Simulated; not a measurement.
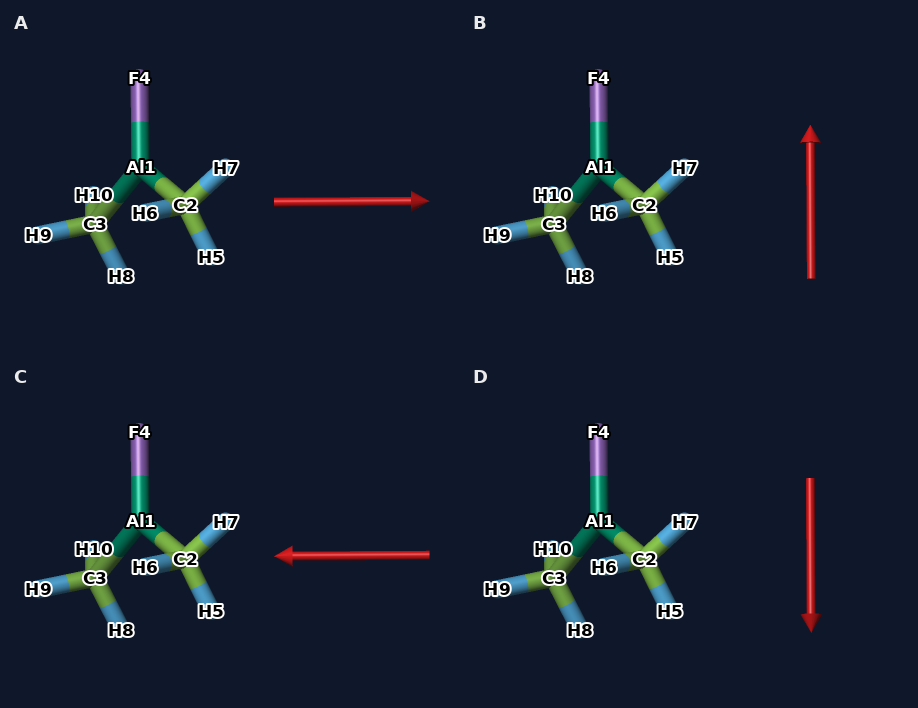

The same molecule four times, each with an arrow. The computed geometry is a stationary point of PBE0-D4/def2-TZVP, a saddle point of order 1. Level of theory: RKS PBE0-D4/def2-TZVP.

Which arrow points along the dipole moment, from the negative to the positive end?

D. The dipole moment is 1.89 D; it points from the side of F4 to the side of H5, H8 (the outermost atoms at the two ends).

Time and hardware: a run of the PBE0-D4/def2-TZVP vibrational analysis behind this (10 atoms in its input) took 35 s (wall time) on 8 threads of Arm Neoverse V2. The host was shared, so the time is rough. The program was a development build.
